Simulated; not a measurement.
**doublet [H3PO2]+: levels of theory compared**

We compute a comparison of 3 runs (UB2PLYP/STO-3G, UCCSDT/STO-3G, UCCSD(T)/STO-3G) of doublet [H3PO2]+. 

The calculation is run with an electronic-structure code.

47 further runs of the same task are left out: 4 that didn't finish, 43 set aside as unsound or not needed.

### 1 The structure to begin with

[H3PO2]+: 6 atoms, total charge +1, spin state doublet. SMILES of the parent species: `O=[PH2]O`. Geometry: relaxed at GFN2-xTB. That shape belongs to the parent species and isn't relaxed for this state.

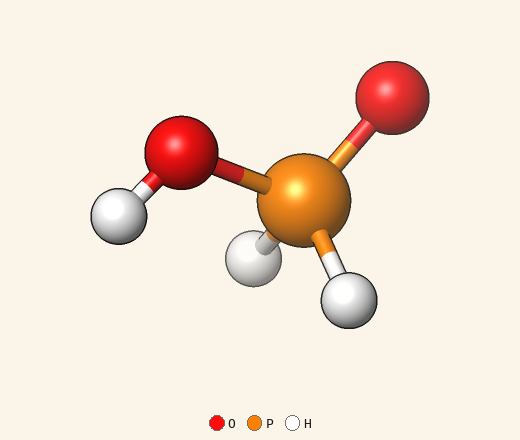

The structure, seen from a chosen angle (oxygen red, phosphorus orange, hydrogen white).

### 2 The energy at UB2PLYP/STO-3G (run 1)

The input, input.yaml:

```yaml
crystal:
  periodic: [false, false, false]
  atoms:
    - {symbol: O, position_ang: [-0.288120, -1.516860, -0.908560]}
    - {symbol: P, position_ang: [-0.161880, -0.180090, -0.371450]}
    - {symbol: O, position_ang: [0.535460, -0.185060, 1.066930]}
    - {symbol: H, position_ang: [-1.351280, 0.506310, -0.156640]}
    - {symbol: H, position_ang: [0.616170, 0.703450, -1.110510]}
    - {symbol: H, position_ang: [0.649650, 0.672250, 1.480220]}
basis:
  gaussian:
    orbitals: STO-3G
total_charge: 1
magnetization:
  spin_polarized: true
  initial_magnetization: 1
hamiltonian:
  xc: {name: B2PLYP}
correlation:
  frozen_orbitals: {H: 0, O: 1, P: 5}
accuracy: high
```

Run with:

```
dft run input.yaml --threads 1 --pin off --max-ram 2610MiB --events-out events.jsonl --progress --plain --runs-dir runs
```

The program printed:

```text
Warning: RAYON_NUM_THREADS=1 ignored (pool sized by the plan → 1); use --threads N
Functional definition: B2PLYP
  name "B2PLYP"
  parameter a = 0.53
  parameter c = 0.27
  exchange = (1 - a)*b88_x + a*exact_x
  correlation = (1 - c)*lyp_c + c*(mp2_os + mp2_ss)
412 factors; integrals over basis functions are off by at most 3.8e-8 eV
mean field evaluation 1: about -13237.4301 eV, gradient 3.4e1 eV
mean field evaluation 2: about -13237.4484 eV, gradient 3.4e1 eV
mean field evaluation 4: about -13246.9841 eV, gradient 7.0e0 eV
mean field evaluation 8: about -13247.9394 eV, gradient 2.1e-1 eV
mean field evaluation 16: about -13247.9368 eV, gradient 2.0e-4 eV
mean field evaluation 32: about -13247.9368 eV, gradient 3.8e-8 eV
mean field -13247.93676266 eV, -486.8526962537 hartree, gradient 3.8e-8 eV, S^2 0.754444; 4 other end points of the search recorded, 0 dependent functions left out
7 core orbitals not correlated: weight in the atoms' cores, before any rotation towards them, 1.000 or more for the frozen orbitals, at most 0.000 for the correlated occupied ones
reference -13247.93677893 eV, -486.8526968517 hartree; 10, 9 occupied and 5, 6 virtual orbitals, 412 factors
second order -3.45242146 eV of doubles, -0.00000000 eV of singles
Total energy: -13248.86893273 eV, -486.8869528718 hartree
```

Wall time 5.1 s (1 thread of Arm Neoverse V1, shared host); peak memory 0.14 GiB.

### 3 The energy at UCCSDT/STO-3G (run 2)

The input, job.yaml:

```yaml
crystal:
  periodic: [false, false, false]
  atoms:
    - symbol: O
      position_ang: [-0.288120, -1.516860, -0.908560]
    - symbol: P
      position_ang: [-0.161880, -0.180090, -0.371450]
    - symbol: O
      position_ang: [0.535460, -0.185060, 1.066930]
    - symbol: H
      position_ang: [-1.351280, 0.506310, -0.156640]
    - symbol: H
      position_ang: [0.616170, 0.703450, -1.110510]
    - symbol: H
      position_ang: [0.649650, 0.672250, 1.480220]
basis:
  gaussian: {orbitals: STO-3G}
total_charge: 1
magnetization: {spin_polarized: true, initial_magnetization: 1}
correlation: {method: ccsdt, frozen_orbitals: {H: 0, O: 1, P: 5}}
accuracy: high
scf: {omitted_lower_state_checks: [cluster_reference, increment]}
```

Run with:

```
dft run job.yaml --threads 1 --pin off --max-ram 2610MiB --events-out events.jsonl --progress --plain --runs-dir runs
```

The program printed, shortened:

```text
Warning: RAYON_NUM_THREADS=1 ignored (pool sized by the plan → 1); use --threads N
Functional definition: HF
  name "HF"
[...]
412 factors; integrals over basis functions are off by at most 3.8e-8 eV
[...]
mean field -13224.90101256 eV, -486.0061480515 hartree, gradient 2.6e-8 eV, S^2 0.756449; 6 other end points of the search recorded, 0 dependent functions left out
7 core orbitals not correlated: weight in the atoms' cores, before any rotation towards them, 1.000 or more for the frozen orbitals, at most 0.000 for the correlated occupied ones
reference -13224.90101256 eV, -486.0061480515 hartree; 10, 9 occupied and 5, 6 virtual orbitals, 412 factors
second order -2.47149063 eV of doubles, -0.00000000 eV of singles
cycle   1  -2.96755724 eV  change   -5.0e-1 eV  update   7.6e-2
[...]
cycle  40  -3.40586075 eV  change  -5.4e-10 eV  update   2.2e-9
Total energy: -13228.30687331 eV, -486.1313111256 hartree
Checks for a lower state left out: cluster_reference, increment
```

It took 2.2 s on 1 thread of Arm Neoverse V1, shared host.

### 4 The energy at UCCSD(T)/STO-3G (run 3)

The input, molecule.yaml:

```yaml
crystal:
  periodic: [false, false, false]
  atoms:
    - symbol: O
      position_ang: [-0.288120, -1.516860, -0.908560]
    - symbol: P
      position_ang: [-0.161880, -0.180090, -0.371450]
    - symbol: O
      position_ang: [0.535460, -0.185060, 1.066930]
    - symbol: H
      position_ang: [-1.351280, 0.506310, -0.156640]
    - symbol: H
      position_ang: [0.616170, 0.703450, -1.110510]
    - symbol: H
      position_ang: [0.649650, 0.672250, 1.480220]
basis:
  gaussian:
    orbitals: STO-3G
total_charge: 1
magnetization:
  spin_polarized: true
  initial_magnetization: 1
correlation:
  method: ccsd_t
  frozen_orbitals: {H: 0, O: 1, P: 5}
accuracy: high
scf:
  omitted_lower_state_checks: [cluster_reference, increment]
```

Run with:

```
dft run molecule.yaml --threads 1 --pin off --max-ram 2610MiB --events-out events.jsonl --progress --plain --runs-dir runs
```

The program printed, shortened:

```text
Warning: RAYON_NUM_THREADS=1 ignored (pool sized by the plan → 1); use --threads N
Functional definition: HF
  name "HF"
[...]
412 factors; integrals over basis functions are off by at most 3.8e-8 eV
[...]
mean field -13224.90101256 eV, -486.0061480515 hartree, gradient 2.6e-8 eV, S^2 0.756449; 6 other end points of the search recorded, 0 dependent functions left out
7 core orbitals not correlated: weight in the atoms' cores, before any rotation towards them, 1.000 or more for the frozen orbitals, at most 0.000 for the correlated occupied ones
reference -13224.90101256 eV, -486.0061480515 hartree; 10, 9 occupied and 5, 6 virtual orbitals, 412 factors
second order -2.47149063 eV of doubles, -0.00000000 eV of singles
cycle   1  -2.96755724 eV  change   -5.0e-1 eV  update   7.1e-2
[...]
cycle  32  -3.29864332 eV  change  -4.4e-10 eV  update   1.8e-9
perturbative correction -0.08433559 eV, -0.0030992759 hartree
Total energy: -13228.28399146 eV, -486.1304702334 hartree
Checks for a lower state left out: cluster_reference, increment
```

Wall time 0.62 s (1 thread of Arm Neoverse V1, shared host).

### 5 All runs side by side

```csv
run,level,energy (Eh),⟨S²⟩,wall time
1,UB2PLYP/STO-3G,-486.886953,0.754,5.1 s
2,UCCSDT/STO-3G,-486.131311,0.756,2.2 s
3,UCCSD(T)/STO-3G,-486.130470,0.756,0.62 s
```

### 6 Summary of results

| quantity | value |
| --- | --- |
| run 3: total energy | -486.13047 Eh |
| run 3: correlation energy (7 core orbitals frozen) | -124.3 mEh |
| run 3: (T) correction | -3.10 mEh |
| run 3: ⟨S²⟩ of the reference determinant | 0.756 |
| run 3: T1 diagnostic | 0.014 |

**Reading.** In runs 1, 2, 3 the basis is minimal, so the values are rough. All runs together took 8 s, the longest 5.1 s.
